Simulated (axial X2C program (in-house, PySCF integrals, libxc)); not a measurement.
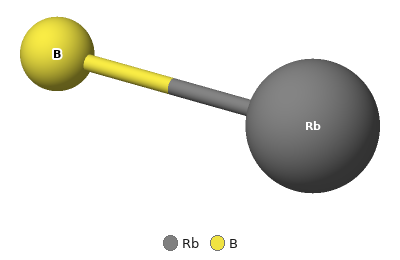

**Figure 1.** The molecule at the reference distance of 3.544 Å.

**Run report: RbB⁺, relativistic diatomic calculation**

System: RbB⁺, single determinant with M_S = 1/2 and |Λ| = 0.
Method: PW91, spin-free X2C-1e, Rb dyall-cv3z, B dyall-v3z (cores contracted) (axial X2C program (in-house, PySCF integrals, libxc)).

Input file:
```
{"zs": [37, 5], "q": 1, "bas": ["dyall-cv3z", "dyall-v3z"], "levels": ["PBE0", "HF", "PW91"], "cc": true, "r0": 2.95, "thr": -2.0, "nmax": 90, "npts": 10, "nst": 2, "ntry": 6}
```

The line is the task of a batch: nuclear charges, charge, bases, the levels to run, a first guess of the distance and further settings. This report covers PW91 without spin-orbit coupling. The log is that of the reference distance 3.544 Å.

Hardware: 1 thread of Arm Neoverse V2, 24 GiB of memory available, shared host.

The run was one of a batch that the task file lists, launched with:
```bash
python <driver script> task.json out
```

Output:
```
spin-free X2C-1e  PW91
basis functions 170  fitting functions 939  grid points 5087
iter        total energy     max residual
   1      -3005.739547950     7.59e-02
   2      -3005.742211713     2.87e-03
   3      -3005.742221273     9.73e-04
   4      -3005.742224936     4.61e-04
   5      -3005.742225507     2.07e-05
   6      -3005.742225519     6.63e-06
   7      -3005.742225520     9.10e-07
converged
one-electron -4212.14243521  Coulomb 1284.34371257  exact exchange 0.00000000  xc functional -105.56703111  nuclear repulsion 27.62352822
```

The points of the curve:

| R (Å) | E (hartree) | dipole (D; origin at the first atom, positive when the second is positive) | highest filled (eV) | lowest empty (eV) |
| --- | --- | --- | --- | --- |
| 3.083 | −3005.738928 | 1.73 | −9.05 | −8.27 |
| 3.225 | −3005.740932 | 1.75 | −8.94 | −8.13 |
| 3.331 | −3005.741748 | 1.77 | −8.86 | −8.03 |
| 3.438 | −3005.742141 | 1.78 | −8.77 | −7.93 |
| 3.544 | −3005.742226 | 1.78 | −8.68 | −7.84 |
| 3.668 | −3005.742046 | 1.78 | −8.57 | −7.73 |
| 3.792 | −3005.741663 | 1.77 | −8.46 | −7.63 |
| 3.952 | −3005.740983 | 1.75 | −8.32 | −7.50 |
| 4.146 | −3005.740007 | 1.71 | −8.15 | −7.35 |
| 4.430 | −3005.738525 | 1.64 | −7.91 | −7.14 |

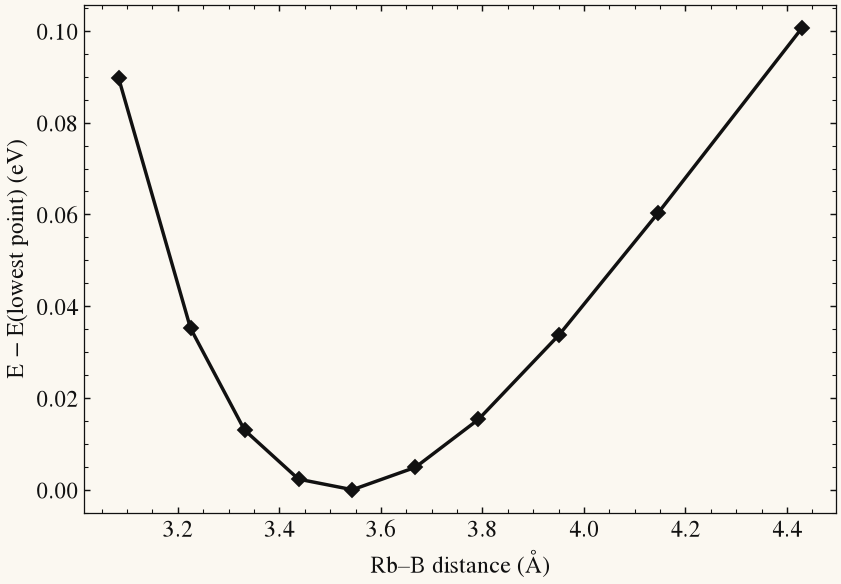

**Figure 2.** Energy at 10 bond lengths, for one set of occupations held fixed; the line joins the points. A polynomial of degree 6 through 9 points gives rₑ = 3.526 Å, ωₑ = 125.6 cm⁻¹, ωₑxₑ = 1.7 cm⁻¹ and Bₑ = 0.1392 cm⁻¹. The minimum lies 0.34 eV below Rb⁺ + B, each computed as one determinant at the same level.

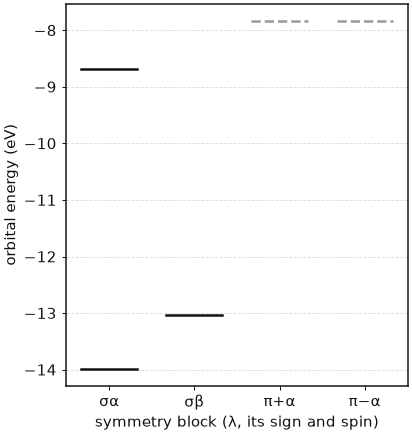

**Figure 3.** Orbital energies near the frontier at 3.54 Å, filled (solid) and empty (dashed); a label such as π−α means λ = −1 and α spin. The highest filled orbital (σα; 91 % B p, 4 % Rb s) lies at −8.68 eV, the lowest empty one (π−α; 96 % B p, 3 % Rb d) at −7.84 eV.

Summary:

| quantity | value |
| --- | --- |
| outcome | converged |
| bond length rₑ | 3.526 Å |
| ωₑ | 125.6 cm⁻¹ |
| energy at the minimum | −3005.74223 hartree |
| depth below the fragments | 0.34 eV |
| largest ⟨S²⟩ along the curve | 0.75 |
| wall time | 1.6 s |
